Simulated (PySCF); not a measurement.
# C7H7, charge +1, SMILES `[cH+]1cccccc1`: electronic structure

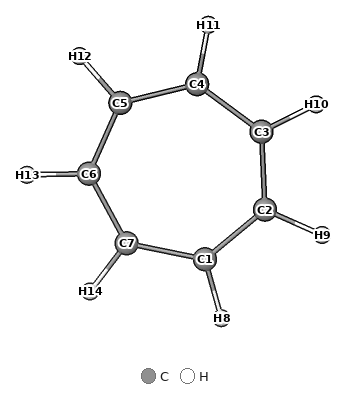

The molecule, with its atoms numbered as below. No frequency check shows the geometry to be a minimum.

Geometry (Å), atoms numbered from 1:

```
C1       1.3572    0.8530    0.0000
C2       0.1792    1.5930    0.0000
C3      -1.1337    1.1333    0.0000
C4      -1.5929   -0.1797    0.0000
C5      -0.8527   -1.3574    0.0000
C6       0.5296   -1.5130    0.0000
C7       1.5131   -0.5292    0.0000
H8       2.2749    1.4299    0.0000
H9       0.3005    2.6701    0.0000
H10     -1.9002    1.8997    0.0000
H11     -2.6700   -0.3012    0.0000
H12     -1.4292   -2.2753    0.0000
H13      0.8878   -2.5360    0.0000
H14      2.5363   -0.8871    0.0000
```

### 1. Bonding charge

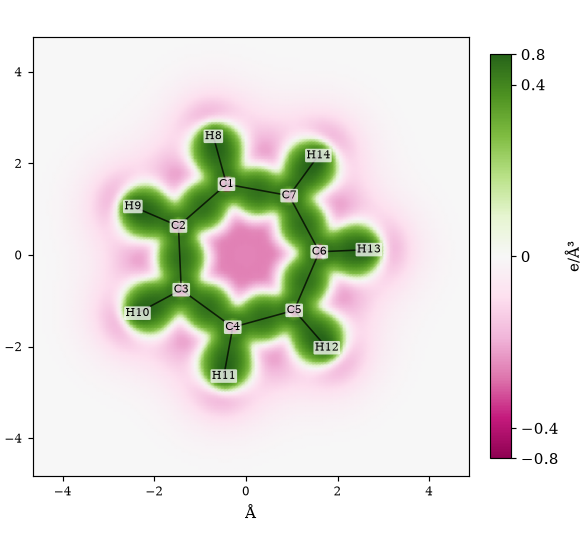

Deformation density (molecule less spherical, spin-averaged free atoms) in the molecular plane; colour scale in e/Å³, logarithmic beyond ±0.1; green: gain, pink: loss.

Computed with PySCF, LDA (SVWN)/6-311G**, geometry: GFN2-xTB.

> Describe the bonding that the map shows.

C1–H8, C2–H9, C3–H10, C4–H11 and 3 more like them: +0.74 e/Å³ at the bond critical point (bond length 1.08 Å, Mayer order 0.9). C4–C5, C2–C3, C3–C4, C6–C7 and 3 more like them: +0.60 e/Å³ at the bond critical point (bond length 1.39 Å, Mayer order 1.4). In all, 3.0 electrons gather in the regions of gain relative to the promolecule of neutral atoms (the regions of loss give up this much and the cation's charge besides).

### 2. Bond critical points

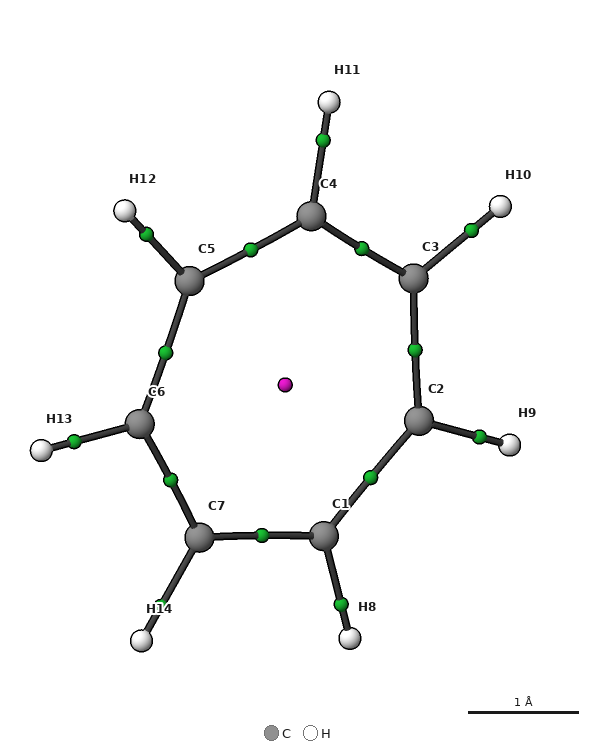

Molecular graph of the electron density (QTAIM): bond paths, bond critical points (green), ring points (magenta, if any); weak paths are dashed.

> How many critical points of each kind are there, and does the count close?

14 nuclei, 14 bond, 1 ring and 0 cage critical points: 14 − 14 + 1 − 0 = 1, as the Poincaré–Hopf relation requires.

> Tabulate density, Laplacian, ellipticity and energy density at the bond critical points (atomic units).

```csv
bond,length (Å),ρ (a.u.),∇²ρ (a.u.),ε,H (a.u.)
C4–C5 (7 alike),1.391,0.307,−0.84,0.12,−0.310
C1–H8 (7 alike),1.084,0.282,−0.99,0.00,−0.278
```

> What kind of interaction is C1–H8?

Shared-shell (covalent): ρ = 0.282, ∇²ρ = −0.99, H = −0.278 a.u.

### 3. Electrostatic potential

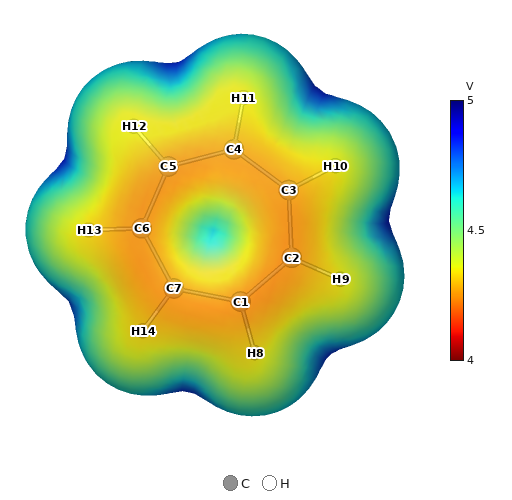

Electrostatic potential on the surface of electron density 0.001 a.u.

> Where are the extremes of the potential on the surface?

Highest: 4.86 V, near H9 (1.50 Å) and H10 (1.62 Å), and at like points elsewhere. Lowest: 4.23 V, off the C2–C3 bond (2.0 to 2.1 Å from its atoms), and at like points elsewhere. The surface is sampled at points, so like sites can differ by a few per cent and only the strongest of them is named.

> What volume does the surface enclose?

About 128 Å³.

The PySCF run shown took 14 s on 1 thread of AMD EPYC 7R13 Processor (Zen 3), with other jobs on the host.
